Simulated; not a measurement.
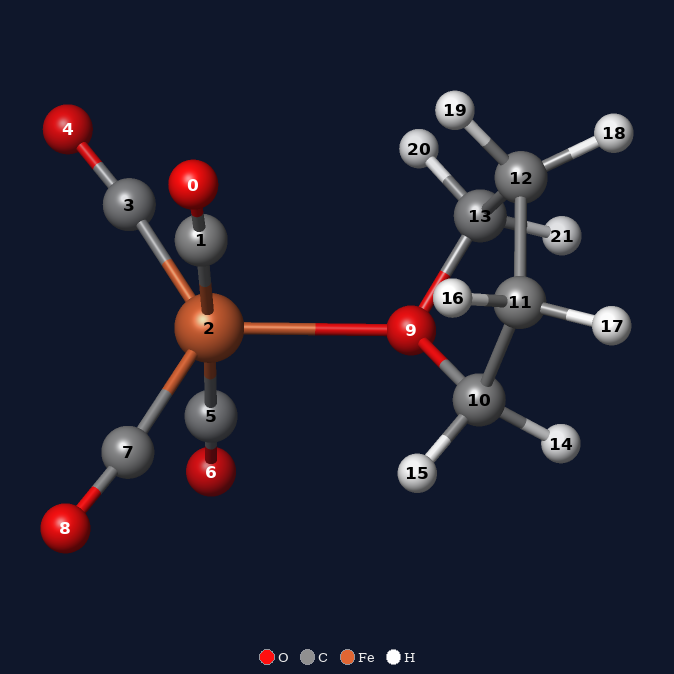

Starting geometry of the run. Atoms are numbered from 0, in the order of the input.

The calculation was set up as follows.

```yaml
crystal:
  periodic: [false, false, false]
  atoms:
    - {symbol: O, position_ang: [-1.640450, -0.946524, -2.190166]}
    - {symbol: C, position_ang: [-0.659918, -0.454692, -1.879234]}
    - {symbol: Fe, position_ang: [0.897220, 0.322807, -1.433918]}
    - {symbol: C, position_ang: [0.436451, 1.736165, -2.374431]}
    - {symbol: O, position_ang: [0.183868, 2.604079, -3.079757]}
    - {symbol: C, position_ang: [2.480252, 1.107671, -1.052194]}
    - {symbol: O, position_ang: [3.478290, 1.601574, -0.823360]}
    - {symbol: C, position_ang: [1.755815, -1.030256, -2.159417]}
    - {symbol: O, position_ang: [2.309800, -1.853908, -2.733259]}
    - {symbol: O, position_ang: [0.477065, 0.286713, 0.666081]}
    - {symbol: C, position_ang: [0.403836, -0.959579, 1.363390]}
    - {symbol: C, position_ang: [-1.084631, -1.271818, 1.472696]}
    - {symbol: C, position_ang: [-1.759229, 0.110778, 1.367759]}
    - {symbol: C, position_ang: [-0.589616, 1.075375, 1.200199]}
    - {symbol: H, position_ang: [0.856485, -0.822632, 2.352966]}
    - {symbol: H, position_ang: [0.982942, -1.688822, 0.801834]}
    - {symbol: H, position_ang: [-1.405789, -1.920783, 0.657649]}
    - {symbol: H, position_ang: [-1.314116, -1.780300, 2.409439]}
    - {symbol: H, position_ang: [-2.349781, 0.356612, 2.250663]}
    - {symbol: H, position_ang: [-2.423762, 0.151662, 0.504513]}
    - {symbol: H, position_ang: [-0.771404, 1.897424, 0.511976]}
    - {symbol: H, position_ang: [-0.263348, 1.478445, 2.166550]}
basis:
  gaussian: {orbitals: "6-31G*"}
hamiltonian: {xc: {name: BLYP}}
md: {timestep: 1 fs, n_steps: 20, ensemble: nvt_nose_hoover, temperature: 700, initial_velocities: maxwell_boltzmann, seed: 59}
```

Command:

```sh
dft run in.yaml --threads 11 --pin off --events-out ev --progress --plain --max-ram 110592MiB --backend cuda --devices 0, --max-vram 75GiB
```

Output (its end):

```
mean field -53043.05701535 eV, -1949.2963914386 hartree, gradient 5.0e-5 eV, S^2 0.000000; 1 other end points of the search recorded, 0 dependent functions left out
the calculation of the forces begins
reference -53043.05751102 eV, -1949.2964096543 hartree; 61, 61 occupied and 186, 186 virtual orbitals, 2709 factors
md step    20: t =    20.00 fs  T =   367.1 K  F+E_penalty+E_count = -53043.05701535 eV  E_kin = 0.949108 eV  conserved = -53042.12103878 eV  (34 SCF iters)
Total energy: -53043.05751102 eV, -1949.2964096543 hartree
Atom 0 at    -1.566566    -1.168190    -2.164467 Å, force     1.172213     1.302955     0.473958 eV/Å
Atom 1 at    -0.671101    -0.447434    -1.857108 Å, force    -0.537158    -0.961670    -0.391856 eV/Å
Atom 2 at     0.934862     0.360041    -1.380394 Å, force    -0.238099    -1.047963    -1.926721 eV/Å
Atom 3 at     0.583604     1.863560    -2.347125 Å, force    -1.062445    -0.387659    -0.338073 eV/Å
Atom 4 at     0.108550     2.627404    -3.123519 Å, force     0.846405    -0.488866     0.733087 eV/Å
Atom 5 at     2.548228     1.031759    -0.989102 Å, force    -4.115420    -1.968362    -0.929857 eV/Å
Atom 6 at     3.455024     1.666462    -0.799140 Å, force     4.620560     2.601391     1.032425 eV/Å
Atom 7 at     1.702567    -1.103698    -2.175695 Å, force    -0.011098     0.099253    -0.520589 eV/Å
Atom 8 at     2.176504    -1.910609    -2.906324 Å, force    -0.410968     0.756793     0.835003 eV/Å
Atom 9 at     0.446026     0.293220     0.574977 Å, force     0.321201    -0.415048     2.041323 eV/Å
Atom 10 at     0.411816    -0.994364     1.443940 Å, force    -2.341988     2.006736    -0.695925 eV/Å
Atom 11 at    -1.146628    -1.328761     1.394083 Å, force     1.966731     1.452410     1.325572 eV/Å
Atom 12 at    -1.777125     0.180891     1.415969 Å, force     1.308072    -1.972336    -2.021548 eV/Å
Atom 13 at    -0.584887     1.178981     1.160491 Å, force    -0.522611    -2.325107     0.509000 eV/Å
Atom 14 at     0.728758    -0.645756     2.439778 Å, force    -0.020107    -0.279007     0.081659 eV/Å
Atom 15 at     1.108317    -1.662946     1.011309 Å, force     0.799736    -0.888111    -0.652756 eV/Å
Atom 16 at    -1.463446    -1.885366     0.548670 Å, force     0.036680    -0.331041    -1.550323 eV/Å
Atom 17 at    -1.401845    -2.014454     2.208336 Å, force    -0.235578     0.428839     0.749364 eV/Å
Atom 18 at    -2.355300     0.198947     2.291013 Å, force    -0.997842     1.001270     1.475624 eV/Å
Atom 19 at    -2.383603     0.145425     0.511131 Å, force    -0.664900     0.483780     0.031153 eV/Å
Atom 20 at    -0.747164     1.929474     0.430684 Å, force    -0.500412     0.833479    -0.936963 eV/Å
Atom 21 at    -0.254662     1.656523     2.073270 Å, force     0.587029     0.098262     0.676445 eV/Å
Dipole moment:    -0.417509    -0.159129     1.326377 e Å
```

The calculation finished and met its thresholds.

Cost: the calculation behind this (22 atoms in its input) took 16 s of wall time on one NVIDIA H100 GPU, with 11 threads of AMD EPYC 7R13. The host was shared, and the program was a development build.
